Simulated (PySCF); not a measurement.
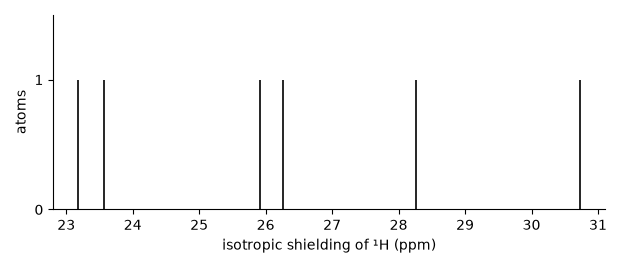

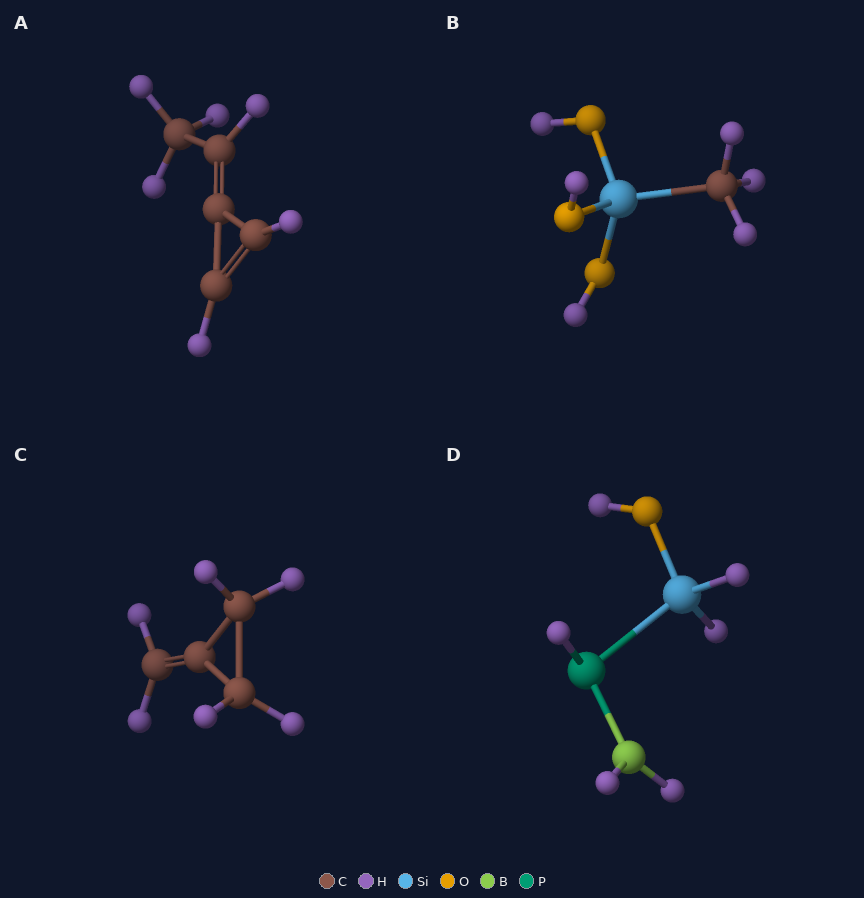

The sticks are computed shieldings of one of the molecules, for one fixed geometry (GFN2-xTB) with near-equal lines merged to their mean. Low shielding means a high chemical shift. Method: GIAO PBE0/pcSseg-1 NMR shielding, non-relativistic, gas phase (PySCF 2.14.0).

**Which molecule gives this pattern?**

D, `BP[SiH2]O`. Its 6 H atoms give lines at 23.18, 23.56, 25.92, 26.25, 28.26, 30.73 ppm.

The geometry is semi-empirical. Around B, P, Si such bond lengths and angles can be off by a tenth of an ångström or more and by several degrees, and values that hang on the shape move with them.

Run times: 4 timed runs behind this (PBE0/pcSseg-1 NMR shielding; inputs of 10 to 11 atoms) needed 3.8 to 9.8 s of wall time each, on one thread of various Arm Neoverse processors. The hosts were shared with other jobs, which can slow a run.
